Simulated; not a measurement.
**C2H5FOSi (SMILES FC1CO[SiH2]1): the HOMO–LUMO gap, rung by rung**

The species is C2H5FOSi (10 atoms), meant as a singlet with charge 0. SMILES: `FC1CO[SiH2]1`. Geometry: relaxed at PBE0-D4/def2-TZVP.

Each level gives the HOMO–LUMO gap (eV). The values are calculated.

```
             level                    kind  program  value (eV)  CPU time
       HF/def2-SVP            Hartree–Fock  unnamed       15.02     1.4 s
    SVWN5/def2-SVP                     LDA  unnamed        5.30     1.8 s
     BLYP/def2-SVP                     GGA  unnamed        5.51     2.6 s
      PBE/def2-SVP                     GGA  unnamed        5.47     2.8 s
   revPBE/def2-SVP                     GGA  unnamed        5.55     2.8 s
   r2SCAN/def2-SVP                meta-GGA  unnamed        6.15     4.6 s
CAM-B3LYP/def2-SVP  range-separated hybrid  unnamed       10.44     3.7 s
    wB97X/def2-SVP  range-separated hybrid  unnamed       12.52      11 s
```

The values span 5.30 to 15.02 eV. Orbital gaps aren't excitation energies; they tend to grow with the share of exact exchange. CPU times are rough (shared hosts): they show what a rung costs within a factor of a few.

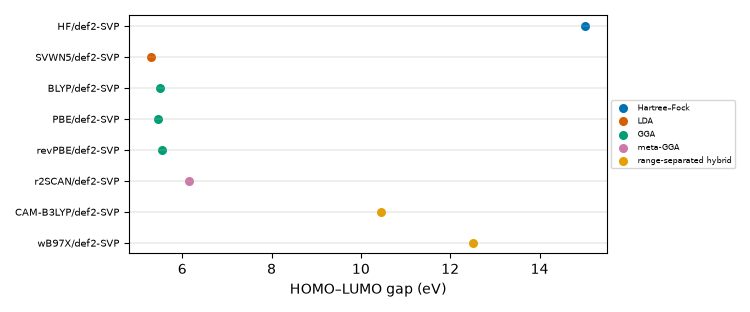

The values of the table, level by level.

Cost: 8 timed runs behind this (inputs of 10 atoms) took 1.4 to 11 s of wall time each (median 2.8 s), on one thread of AMD EPYC 9R45 (Zen 5). Launch command of the longest: `dft run input.yaml --threads 1 --pin off --max-ram 3480MiB --events-out events.jsonl --progress --plain --runs-dir runs`. The machines were shared, and the program was a development build.
